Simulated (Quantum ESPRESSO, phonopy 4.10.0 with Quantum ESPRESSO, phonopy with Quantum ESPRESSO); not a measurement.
**C, 3 layers: zone-centre modes from displaced atoms**

Is this structure of C, 3 layers stable at the zone centre?

Method: DFT PBE+D3(BJ), plane waves, GBRV ultrasoft pseudopotentials (first level), in Quantum ESPRESSO 7.5.

## Step 1: The structure

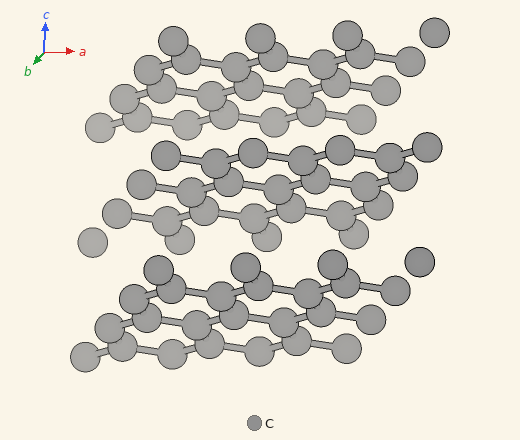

Start, viewed from a free direction; carbon grey. 3×3×1 cells are drawn. Bonds to atoms that aren't drawn are left out. Some periodic images of atoms are drawn too.

The cell holds 6 atoms: 6 C. Cell: a = 2.460 Å, b = 2.460 Å, c = 21.700 Å, α = 90.0°, β = 90.0°, γ = 120.0°. Vacuum lies along c.

Structure file:

```
C
1.0
     1.23000   -2.13042    0.00000
     1.23000    2.13042    0.00000
     0.00000    0.00000   21.70000
C
6
Direct
  0.00000 0.00000 0.34562
  0.33333 0.66667 0.34562
  0.00000 0.00000 0.50000
  0.66667 0.33333 0.50000
  0.00000 0.00000 0.65438
  0.33333 0.66667 0.65438
```

## Step 2: The level's own cell, Quantum ESPRESSO PBE+D3(BJ)

A level has its own equilibrium cell, which is sought here; levels that aren't relaxed below take the first one's cell. Plane waves with GBRV ultrasoft potentials: the basis doesn't move with the atoms and converges with the cutoff.

The input, relax.py:

```python
import os
import numpy as np
from ase.io import read, write
from ase.calculators.espresso import Espresso, EspressoProfile
from ase.constraints import FixSymmetry
from ase.optimize import BFGS
from ase.filters import FrechetCellFilter

def calculator(label):
    return Espresso(profile=EspressoProfile(command='mpirun -n 8 pw.x -nk 8', pseudo_dir=os.path.abspath('pseudo')), directory=label,
                    pseudopotentials={'C': 'C.upf'}, kpts=(12, 12, 1),
                    input_data=dict(ecutwfc=61.0, ecutrho=366.0, occupations='smearing', smearing='fd', degauss=0.00735, conv_thr=1e-10,
                                    mixing_beta=0.7, electron_maxstep=200, tprnfor=True, tstress=True, disk_io='none', vdw_corr='dft-d3', dftd3_version=4))

atoms = read('POSCAR')
atoms.set_constraint(FixSymmetry(atoms, symprec=1e-3))
atoms.calc = calculator('relax')
opt = BFGS(FrechetCellFilter(atoms, mask=[1, 1, 0, 0, 0, 1]), trajectory='relax.traj')
if not opt.run(fmax=0.002, steps=80):
    raise RuntimeError('relaxation not converged')
print('cell', atoms.cell.cellpar().round(4), 'volume per atom', round(atoms.get_volume() / len(atoms), 4))
```

The input, POSCAR:

```
C 
 1.0000000000000000
     1.2300000000000000   -2.1304224933097191    0.0000000000000000
     1.2300000000000000    2.1304224933097191    0.0000000000000000
     0.0000000000000000    0.0000000000000000   21.6999999999999993
 C  
   6
Direct
 -0.0000000000000000  0.0000000000000000  0.3456221198156682
  0.3333333333333333  0.6666666666666666  0.3456221198156682
 -0.0000000000000000  0.0000000000000000  0.5000000000000000
  0.6666666666666667  0.3333333333333334  0.5000000000000000
 -0.0000000000000000  0.0000000000000000  0.6543778801843317
  0.3333333333333333  0.6666666666666666  0.6543778801843317
```

Run with:

```bash
$ python relax.py
```

What it wrote:

```text
[banners, grids, parts of the stress and lines that vanish by symmetry left out]
[clock times left out]
Step          Energy          fmax
BFGS:    0     -938.742380        0.148918
BFGS:    1     -938.742975        0.123388
BFGS:    2     -938.744355        0.017839
BFGS:    3     -938.744365        0.013495
[...]
BFGS:   11     -938.745222        0.005003
BFGS:   12     -938.745225        0.000249
cell [  2.4652   2.4652  21.7     90.      90.     120.    ] volume per atom 19.0343
```

Run time: 1.9 min. Hardware: 8 MPI ranks of Intel Xeon 6975P-C (Granite Rapids), shared host; 12 min of CPU time.

Step by step:

| step | energy less that of the first step (eV) | largest force (eV/Å) | volume (Å³) |
| --- | --- | --- | --- |
| 1 | 0.0000 | 0.0184 | 113.73 |
| 2 | -0.0006 | 0.0137 | 113.81 |
| 3 | -0.0020 | 0.0178 | 114.20 |
| 4 | -0.0020 | 0.0135 | 114.20 |
| 5 | -0.0020 | 0.0154 | 114.21 |
| 6 | -0.0020 | 0.0201 | 114.21 |
| 7 | -0.0021 | 0.0348 | 114.22 |
| 8 | -0.0022 | 0.0490 | 114.23 |
| 9 | -0.0024 | 0.0601 | 114.23 |
| 10 | -0.0027 | 0.0511 | 114.23 |
| 11 | -0.0028 | 0.0230 | 114.22 |
| 12 | -0.0028 | 0.0050 | 114.21 |
| 13 | -0.0028 | 0.0002 | 114.21 |

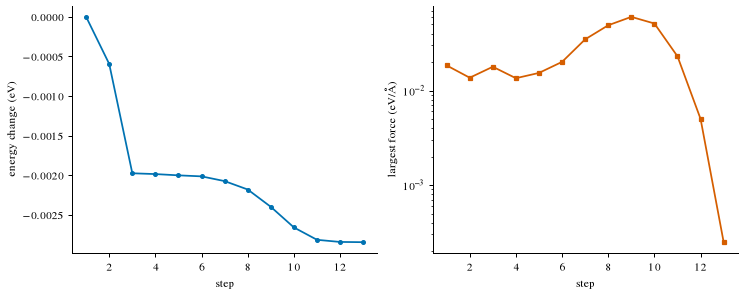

Energy and largest force along the relaxation.

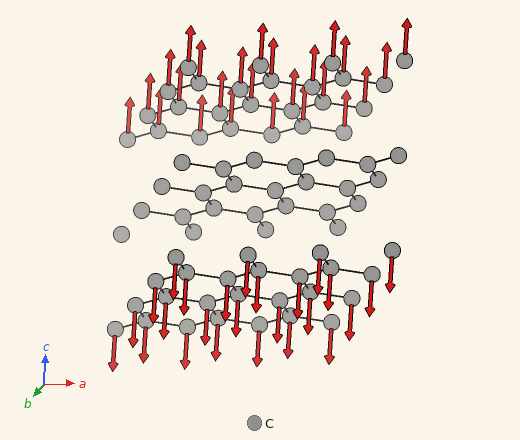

Displacements in the relaxation, exaggerated, measured against the changing cell; the longest in the cell stands for 0.05 Å. Bonds to atoms that aren't drawn are left out. 3×3×1 cells are drawn. Some periodic images of atoms are drawn too.

```
cell as run  before  after  change
      a (Å)   2.460  2.465  +0.2 %
      b (Å)   2.460  2.465  +0.2 %
```

The atoms that moved most (Å, along periodic axes as changes of fractional coordinates times the final cell, across vacuum about the mean position):

| atom | dx | dy | dz | length |
| --- | --- | --- | --- | --- |
| C2 | 0.000 | 0.000 | -0.054 | 0.054 |
| C6 | 0.000 | 0.000 | 0.054 | 0.054 |
| C5 | 0.000 | 0.000 | 0.054 | 0.054 |
| C1 | 0.000 | 0.000 | -0.054 | 0.054 |

The relaxed structure:

```
CELL_PARAMETERS angstrom
1.23259 -2.13491 0.00000
1.23259 2.13491 0.00000
0.00000 0.00000 21.70000
ATOMIC_POSITIONS crystal
C 0.00000 0.00000 0.34315
C 0.33333 0.66667 0.34312
C 0.00000 0.00000 0.50000
C 0.66667 0.33333 0.50000
C 0.00000 0.00000 0.65685
C 0.33333 0.66667 0.65688
```

Numbers from this step:

```
area per atom : 0.877 Å²
```

The cutoff is raised for this step, since the stress converges more slowly than the forces and a low one would shrink the cell.

## Step 3: Forces on displaced atoms, Quantum ESPRESSO PBE+D3(BJ) (own cell)

At the zone centre all cells move alike, so single atoms of the unit cell are moved, by 0.02 Å along the few directions that symmetry leaves unlike.

The input, forces.py:

```python
import os
import numpy as np
from ase.io import read, write
from ase.calculators.espresso import Espresso, EspressoProfile
from glob import glob

def calculator(label):
    return Espresso(profile=EspressoProfile(command='mpirun -n 8 pw.x -nk 8', pseudo_dir=os.path.abspath('pseudo')), directory=label,
                    pseudopotentials={'C': 'C.upf'}, kpts=(12, 12, 1),
                    input_data=dict(ecutwfc=45.0, ecutrho=270.0, occupations='smearing', smearing='fd', degauss=0.00735, conv_thr=1e-10,
                                    mixing_beta=0.7, electron_maxstep=200, tprnfor=True, tstress=False, disk_io='none', vdw_corr='dft-d3', dftd3_version=4))

forces = []
for name in sorted(glob('POSCAR-*')):
    atoms = read(name, format='vasp')
    atoms.calc = calculator(name.replace('POSCAR', 'disp'))
    forces.append(atoms.get_forces())
    print(name, 'energy', round(atoms.get_potential_energy(), 6), 'eV  largest force', round(float(abs(forces[-1]).max()), 5), 'eV/A', flush=True)
np.save('forces.npy', np.array(forces))
```

The input, POSCAR:

```
C 
 1.0000000000000000
     1.2325901063201368   -2.1349086890532014    0.0000000000000000
     1.2325901063201368    2.1349086890532014    0.0000000000000000
     0.0000000000000000    0.0000000000000000   21.6999999999999993
 C  
   6
Direct
 -0.0000000000000000  0.0000000000000000  0.3431461000000000
  0.3333333333333333  0.6666666666666666  0.3431226000000000
 -0.0000000000000000  0.0000000000000000  0.5000000000000000
  0.6666666666666666  0.3333333333333333  0.5000000000000000
 -0.0000000000000000  0.0000000000000000  0.6568539000000000
  0.3333333333333333  0.6666666666666666  0.6568773999999999
```

The input, displace.py:

```python
import phonopy
from phonopy.interface.calculator import read_crystal_structure, write_supercells_with_displacements

cell, info = read_crystal_structure('POSCAR', interface_mode='vasp')
ph = phonopy.Phonopy(cell, supercell_matrix=[1, 1, 1], primitive_matrix='P')
ph.generate_displacements(distance=0.02, is_diagonal=False)
write_supercells_with_displacements('vasp', ph.supercell, ph.supercells_with_displacements)
ph.save('phonopy_disp.yaml')
print(len(ph.supercells_with_displacements), 'displaced supercells of', len(ph.supercell), 'atoms')
```

Run with:

```bash
$ python displace.py
$ python forces.py
```

What it wrote:

```text
[banners, grids, parts of the stress and lines that vanish by symmetry left out]
POSCAR-001 energy -938.724596 eV  largest force 0.90868 eV/A
POSCAR-002 energy -938.731538 eV  largest force 0.33748 eV/A
[...]
POSCAR-009 energy -938.724281 eV  largest force 0.93458 eV/A
POSCAR-010 energy -938.731515 eV  largest force 0.33948 eV/A
```

It took 81 s on 8 MPI ranks; 8.4 min of CPU time.

The largest force components lie between 0.34 and 0.93 eV/Å. The forces are taken at 45 Ry, well under the cutoff of the relaxation, so they carry a larger basis error.

## Step 4: Force constants by phonopy, Quantum ESPRESSO PBE+D3(BJ) (own cell)

Forces over shifts give the constants, symmetry fills in the rest, and the drift of the forces is removed so that the acoustic modes vanish at Γ.

The input, phonons.py:

```python
import numpy as np
import phonopy

ph = phonopy.load('phonopy_disp.yaml', produce_fc=False, is_nac=False)
f = np.load('forces.npy')
ph.forces = f - f.mean(axis=1, keepdims=True)
ph.produce_force_constants()
ph.symmetrize_force_constants()
ph.run_qpoints([[0, 0, 0]])
print('THz', np.round(ph.qpoints.frequencies[0], 3))
ph.set_irreps([0, 0, 0], degeneracy_tolerance=0.05)
ph.show_irreps()
```

Run with:

```bash
$ python phonons.py
```

What it wrote:

```text
THz [-0.     0.     0.     0.453  0.453  0.847  0.847  1.722  2.91  26.099
 26.187 26.206 45.886 45.886 45.89  45.89  46.525 46.525]

-------------------------------
  Irreducible representations
-------------------------------
q-point: [0. 0. 0.]
Point group: -6m2
Point group at q-point: -6m2

Original rotation matrices:

     1         2         3         4         5         6
 --------  --------  --------  --------  --------  --------
  1  0  0  -1  1  0   0 -1  0   1  0  0  -1  1  0   0 -1  0
  0  1  0  -1  0  0   1 -1  0   0  1  0  -1  0  0   1 -1  0
  0  0  1   0  0 -1   0  0  1   0  0 -1   0  0  1   0  0 -1

     7         8         9        10        11        12
 --------  --------  --------  --------  --------  --------
  0 -1  0   1  0  0  -1  1  0   0 -1  0   1  0  0  -1  1  0
 -1  0  0   1 -1  0   0  1  0  -1  0  0   1 -1  0   0  1  0
  0  0 -1   0  0  1   0  0 -1   0  0  1   0  0 -1   0  0  1

Transformation matrix:

 1.000  0.000  0.000
 0.000  1.000  0.000
 0.000  0.000  1.000

Rotation matrices after transformation matrix:

     E        S3        C3        sgh       C3        S3
 --------  --------  --------  --------  --------  --------
  1  0  0  -1  1  0   0 -1  0   1  0  0  -1  1  0   0 -1  0
  0  1  0  -1  0  0   1 -1  0   0  1  0  -1  0  0   1 -1  0
  0  0  1   0  0 -1   0  0  1   0  0 -1   0  0  1   0  0 -1

    C'2       sgv       C'2       sgv       C'2       sgv
 --------  --------  --------  --------  --------  --------
  0 -1  0   1  0  0  -1  1  0   0 -1  0   1  0  0  -1  1  0
 -1  0  0   1 -1  0   0  1  0  -1  0  0   1 -1  0   0  1  0
  0  0 -1   0  0  1   0  0 -1   0  0  1   0  0 -1   0  0  1

Character table:

  1 (  -0.000): Not found. Try adjusting tolerance value in IRREPS.
    ( 3,   0.0) ( 2, 180.0) ( 0,   0.0) ( 1,   0.0) ( 0,   0.0) ( 2, 180.0)
    ( 1, 180.0) ( 1,   0.0) ( 1, 180.0) ( 1,   0.0) ( 1, 180.0) ( 1,   0.0)

  4 (   0.453): E''
    ( 2,   0.0) ( 1,   0.0) ( 1, 180.0) ( 2, 180.0) ( 1, 180.0) ( 1,   0.0)
    ( 0,   0.0) ( 0,   0.0) ( 0,   0.0) ( 0,   0.0) ( 0,   0.0) ( 0,   0.0)

  6 (   0.847): E'
    ( 2,   0.0) ( 1, 180.0) ( 1, 180.0) ( 2,   0.0) ( 1, 180.0) ( 1, 180.0)
    ( 0,   0.0) ( 0,   0.0) ( 0,   0.0) ( 0,   0.0) ( 0,   0.0) ( 0,   0.0)

  8 (   1.722): A1'
    ( 1,   0.0) ( 1,   0.0) ( 1,   0.0) ( 1,   0.0) ( 1,   0.0) ( 1,   0.0)
    ( 1,   0.0) ( 1,   0.0) ( 1,   0.0) ( 1,   0.0) ( 1,   0.0) ( 1,   0.0)

  9 (   2.910): A2''
    ( 1,   0.0) ( 1, 180.0) ( 1,   0.0) ( 1, 180.0) ( 1,   0.0) ( 1, 180.0)
    ( 1, 180.0) ( 1,   0.0) ( 1, 180.0) ( 1,   0.0) ( 1, 180.0) ( 1,   0.0)

 10 (  26.099): A2''
    ( 1,   0.0) ( 1, 180.0) ( 1,   0.0) ( 1, 180.0) ( 1,   0.0) ( 1, 180.0)
    ( 1, 180.0) ( 1,   0.0) ( 1, 180.0) ( 1,   0.0) ( 1, 180.0) ( 1,   0.0)

 11 (  26.187): Not found. Try adjusting tolerance value in IRREPS.
    ( 2,   0.0) ( 0,   0.0) ( 2,   0.0) ( 0,   0.0) ( 2,   0.0) ( 0,   0.0)
    ( 0,   0.0) ( 2,   0.0) ( 0,   0.0) ( 2,   0.0) ( 0,   0.0) ( 2,   0.0)

 13 (  45.886): Not found. Try adjusting tolerance value in IRREPS.
    ( 4,   0.0) ( 0,   0.0) ( 2, 180.0) ( 0,   0.0) ( 2, 180.0) ( 0,   0.0)
    ( 0,   0.0) ( 0,   0.0) ( 0,   0.0) ( 0,   0.0) ( 0,   0.0) ( 0,   0.0)

 17 (  46.525): E'
    ( 2,   0.0) ( 1, 180.0) ( 1, 180.0) ( 2,   0.0) ( 1, 180.0) ( 1, 180.0)
    ( 0,   0.0) ( 0,   0.0) ( 0,   0.0) ( 0,   0.0) ( 0,   0.0) ( 0,   0.0)
```

Numbers from this step:

```yaml
highest_optical_zone_centre_mode_no_lo_to_term: 1552 cm⁻¹
lowest_optical_zone_centre_mode: 15.11 cm⁻¹
```

No LO-TO term; unit eigenvectors of the mass-weighted matrix. Modes at Γ:

```
mode  frequency (cm⁻¹)
   1               0.0
   2               0.0
   3               0.0
   4              15.1
   5              15.1
   6              28.3
   7              28.3
   8              57.4
   9              97.1
  10             870.6
  11             873.5
  12             874.1
  13            1530.6
  14            1530.6
  15            1530.7
  16            1530.7
  17            1551.9
  18            1551.9
```

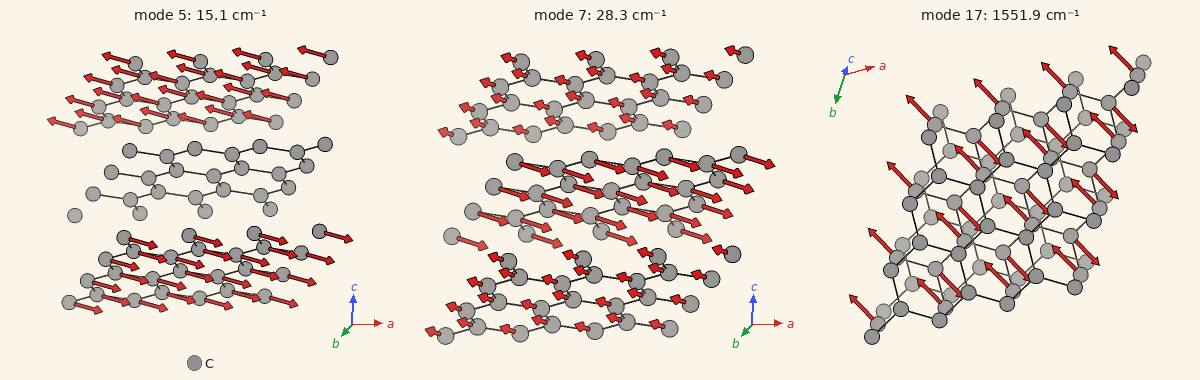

Displacement patterns of modes 5, 7 and 17 at Γ; arrows are exaggerated. Bonds to atoms that aren't drawn are left out. 3×3×1 cells are drawn. Some periodic images of atoms are drawn too.

The lowest optical mode at Γ lies at 15 cm⁻¹. The 6 lowest optical modes, in which whole layers slide or breathe, lie at 15, 28, 57 and 97 cm⁻¹.

## Step 5: Relaxing the cell, Quantum ESPRESSO LDA

A level has its own equilibrium cell, which is sought here; levels that aren't relaxed below take the first one's cell. Plane waves with GBRV ultrasoft potentials: the basis doesn't move with the atoms and converges with the cutoff.

The potential files change with the level, under the same file names as before.

This step: DFT LDA, plane waves, GBRV ultrasoft pseudopotentials (Quantum ESPRESSO 7.5).

Edit relax.py of step 2 so:

```diff
@@ -12,3 +12,3 @@
                     input_data=dict(ecutwfc=61.0, ecutrho=366.0, occupations='smearing', smearing='fd', degauss=0.00735, conv_thr=1e-10,
-                                    mixing_beta=0.7, electron_maxstep=200, tprnfor=True, tstress=True, disk_io='none', vdw_corr='dft-d3', dftd3_version=4))
+                                    mixing_beta=0.7, electron_maxstep=200, tprnfor=True, tstress=True, disk_io='none'))
```

POSCAR is that of step 3.

Run with:

```bash
$ python relax.py
```

What it wrote:

```text
[banners, grids, parts of the stress and lines that vanish by symmetry left out]
[clock times left out]
Step          Energy          fmax
BFGS:    0     -941.020662        0.577108
BFGS:    1     -941.029344        0.485035
BFGS:    2     -941.049558        0.011839
BFGS:    3     -941.049585        0.011150
[...]
BFGS:   11     -941.051506        0.003340
BFGS:   12     -941.051535        0.000840
cell [  2.4443   2.4443  21.7     90.      90.     120.    ] volume per atom 18.7131
```

It took 85 s on 8 MPI ranks.

Relaxation path:

| step | energy less that of the first step (eV) | largest force (eV/Å) | volume (Å³) |
| --- | --- | --- | --- |
| 1 | 0.0000 | 0.0112 | 114.21 |
| 2 | -0.0087 | 0.0107 | 113.89 |
| 3 | -0.0289 | 0.0118 | 112.25 |
| 4 | -0.0289 | 0.0111 | 112.29 |
| 5 | -0.0289 | 0.0106 | 112.30 |
| 6 | -0.0290 | 0.0140 | 112.34 |
| 7 | -0.0291 | 0.0189 | 112.39 |
| 8 | -0.0293 | 0.0270 | 112.46 |
| 9 | -0.0300 | 0.0337 | 112.52 |
| 10 | -0.0306 | 0.0297 | 112.48 |
| 11 | -0.0308 | 0.0157 | 112.37 |
| 12 | -0.0308 | 0.0033 | 112.29 |
| 13 | -0.0309 | 0.0008 | 112.28 |

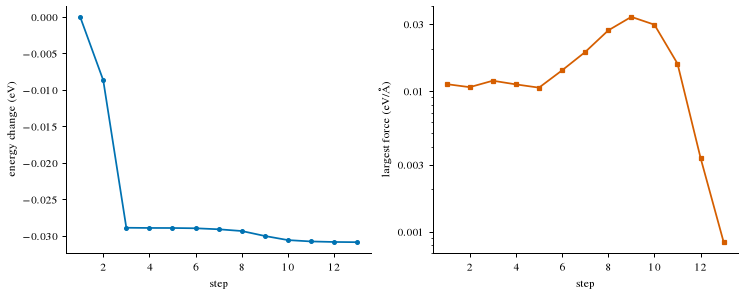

Energy and largest force along the relaxation.

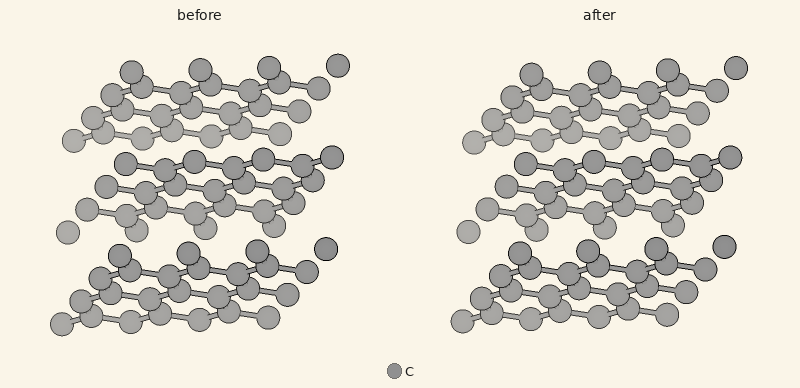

The structure before and after the relaxation, drawn at the same scale. Bonds to atoms that aren't drawn are left out.

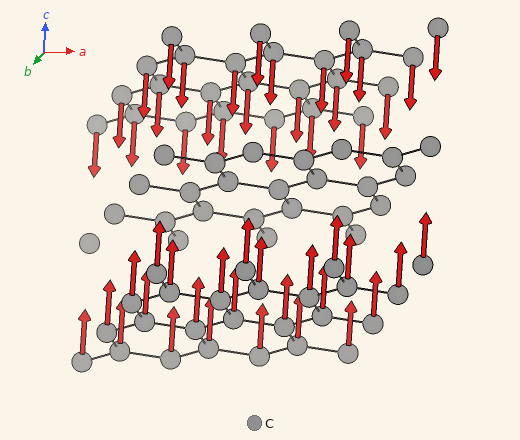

Displacements in the relaxation, exaggerated, measured against the changing cell; the longest in the cell stands for 0.09 Å. Bonds to atoms that aren't drawn are left out. 3×3×1 cells are drawn. Some periodic images of atoms are drawn too.

| cell as run | before | after | change |
| --- | --- | --- | --- |
| a (Å) | 2.465 | 2.444 | -0.8 % |
| b (Å) | 2.465 | 2.444 | -0.8 % |

The atoms that moved most (Å, along periodic axes as changes of fractional coordinates times the final cell, across vacuum about the mean position):

| atom | dx | dy | dz | length |
| --- | --- | --- | --- | --- |
| C1 | 0.000 | 0.000 | 0.087 | 0.087 |
| C5 | 0.000 | 0.000 | -0.087 | 0.087 |
| C2 | 0.000 | 0.000 | 0.087 | 0.087 |
| C6 | 0.000 | 0.000 | -0.087 | 0.087 |

The relaxed structure:

```
CELL_PARAMETERS angstrom
1.22215 -2.11682 0.00000
1.22215 2.11682 0.00000
0.00000 0.00000 21.70000
ATOMIC_POSITIONS crystal
C 0.00000 0.00000 0.34717
C 0.33333 0.66667 0.34715
C 0.00000 0.00000 0.50000
C 0.66667 0.33333 0.50000
C 0.00000 0.00000 0.65283
C 0.33333 0.66667 0.65285
```

Numbers from this step:

```yaml
area_per_atom: 0.862 Å²
```

The cutoff is raised for this step, since the stress converges more slowly than the forces and a low one would shrink the cell.

## Step 6: Forces on displaced atoms, Quantum ESPRESSO LDA (own cell)

Edit forces.py of step 3 so:

```diff
@@ -10,3 +10,3 @@
                     input_data=dict(ecutwfc=45.0, ecutrho=270.0, occupations='smearing', smearing='fd', degauss=0.00735, conv_thr=1e-10,
-                                    mixing_beta=0.7, electron_maxstep=200, tprnfor=True, tstress=False, disk_io='none', vdw_corr='dft-d3', dftd3_version=4))
+                                    mixing_beta=0.7, electron_maxstep=200, tprnfor=True, tstress=False, disk_io='none'))
```

The input, POSCAR:

```
C 
 1.0000000000000000
     1.2221468927505590   -2.1168205125563997    0.0000000000000000
     1.2221468927505590    2.1168205125563997    0.0000000000000000
     0.0000000000000000    0.0000000000000000   21.6999999999999993
 C  
   6
Direct
 -0.0000000000000000  0.0000000000000000  0.3471749000000000
  0.3333333333333333  0.6666666666666667  0.3471458000000000
 -0.0000000000000000  0.0000000000000000  0.5000000000000000
  0.6666666666666667  0.3333333333333335  0.5000000000000000
 -0.0000000000000000  0.0000000000000000  0.6528251000000000
  0.3333333333333333  0.6666666666666667  0.6528542000000001
```

displace.py is that of step 3.

Run with:

```bash
$ python displace.py
$ python forces.py
```

What it wrote:

```text
[banners, grids, parts of the stress and lines that vanish by symmetry left out]
POSCAR-001 energy -941.029286 eV  largest force 0.95544 eV/A
POSCAR-002 energy -941.036591 eV  largest force 0.35328 eV/A
[...]
POSCAR-009 energy -941.028941 eV  largest force 0.98645 eV/A
POSCAR-010 energy -941.036616 eV  largest force 0.35362 eV/A
```

It took 57 s on 8 MPI ranks; 7.2 min of CPU time.

The largest force components lie between 0.35 and 0.99 eV/Å. The forces are taken at 45 Ry, well under the cutoff of the relaxation, so they carry a larger basis error.

(Part 1 of 2 ends here.)

[Host names and launcher messages were left out of these logs when they were recorded.]

[Logs are printed without paths, hosts, clocks, repeated set-up lines and the standing remarks that a program may print on its own settings, such as how far it seeks lower states.]

[Hosts, paths, dates, database ids (printed as entryN), source tags and the programs' standing remarks are cut or masked in the printed files.]
